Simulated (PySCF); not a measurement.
IO$_{4}$ (charge −1): frequency calculation

IO$_{4}$, charge −1, computed with RKS-based PBE0, I def2-SVPD with ECP28, O def2-SVPD; non-relativistic Hamiltonian with a scalar-relativistic core potential; density fitting (PySCF 2.14.0).

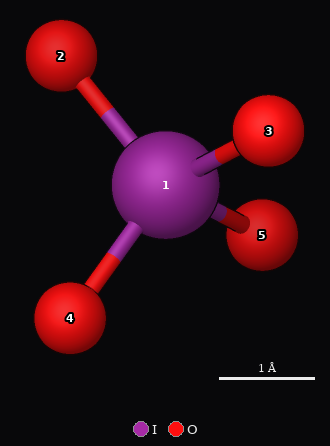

**Figure 1.** The input geometry (ball-and-stick view, seen at a tilt; atoms are numbered from 1 in the order of the input). Bond lengths as drawn: I–O 1.82 Å.

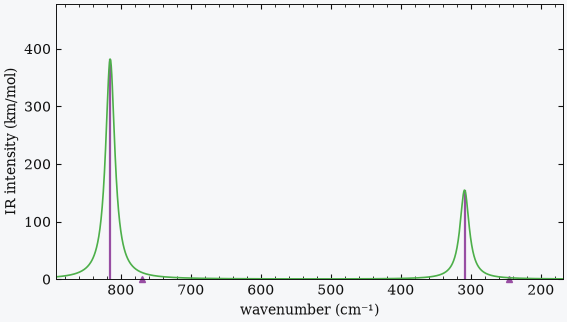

**Figure 2.** Harmonic infrared spectrum, unscaled: sticks (degenerate modes added up, dark ones marked on the axis) with a Lorentzian envelope of 16 cm⁻¹ full width, scaled to the tallest stick. 9 modes from 246 to 815 cm⁻¹, none imaginary. The strongest line is at 815 cm⁻¹ (382 km/mol). All modes, in cm⁻¹ (km/mol): 246 (0.0), 246 (0.0), 309 (52), 309 (52), 309 (52), 769 (0.0), 815 (127), 815 (127), 815 (127).

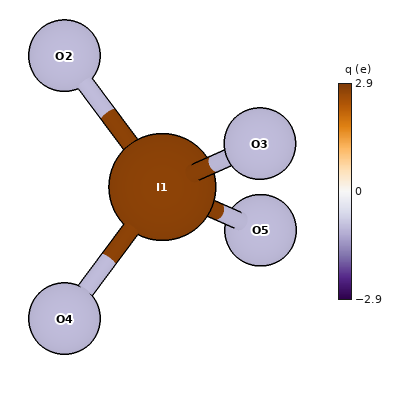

**Figure 3.** Mulliken charges, as the colour of each atom (ball-and-stick view, seen at a tilt; atoms are numbered from 1 in the order of the input). By element: I +2.74 and O −0.93 e.

The input and output of the run follow.

Input
```python
from pyscf import gto, scf, dft
mol = gto.M(atom='''
I      0.000000    -0.000000    -0.000000
O      1.051110     1.051110    -1.051110
O      1.051110    -1.051110     1.051110
O     -1.051110     1.051110     1.051110
O     -1.051110    -1.051110    -1.051110''',
    basis={'I': 'def2-SVPD', 'O': 'def2-SVPD'},
    ecp={'I': 'def2-SVPD'},
    charge=-1, spin=0)
mf = dft.RKS(mol, xc='PBE0')
mf.grids.atom_grid = (75, 302)
aux = {'I': 'def2-universal-JKFIT', 'O': 'def2-universal-JKFIT'}
mf = mf.density_fit(auxbasis=aux)
mf.conv_tol = 1e-09
mf.diis_space = 10
mf.max_cycle = 60
mf.verbose = 4
mf.kernel()
```

The script is an equivalent of the set-up of the self-consistent field. The run itself was carried out by a driver, which started from the orbitals of the step before it where there was one and computed the further properties.

Launch command:
```bash
OMP_NUM_THREADS=4 python axn.py task.json out
```

What the program printed
```
init E= -597.875606737515
  HOMO = -0.151963754572033  LUMO = 0.0610700084639753  gap/eV = 5.79694
cycle= 1 E= -597.875606737517  delta_E= -2.27e-12  |g|= 2.89e-06  |ddm|= 7.99e-06
  HOMO = -0.151962951313726  LUMO = 0.0610709272648542  gap/eV = 5.79695
Extra cycle  E= -597.875606737516  delta_E= 9.09e-13  |g|= 2.4e-06  |ddm|= 6.56e-06
converged SCF energy = -597.875606737516
```

Key numbers

```csv
quantity,value
outcome,converged
total energy,−597.875607 hartree
HOMO,−4.14 eV
LUMO,1.66 eV
zero-point energy,0.010554 hartree
"wavenumbers, lowest and highest",246 and 815 cm⁻¹
hardware,"4 threads of Intel Xeon @ 2.50GHz (Skylake/Cascade Lake), 32 GiB of memory available, shared host"
wall time,37 s (CPU time 2 min)
peak memory,1.6 GiB
```
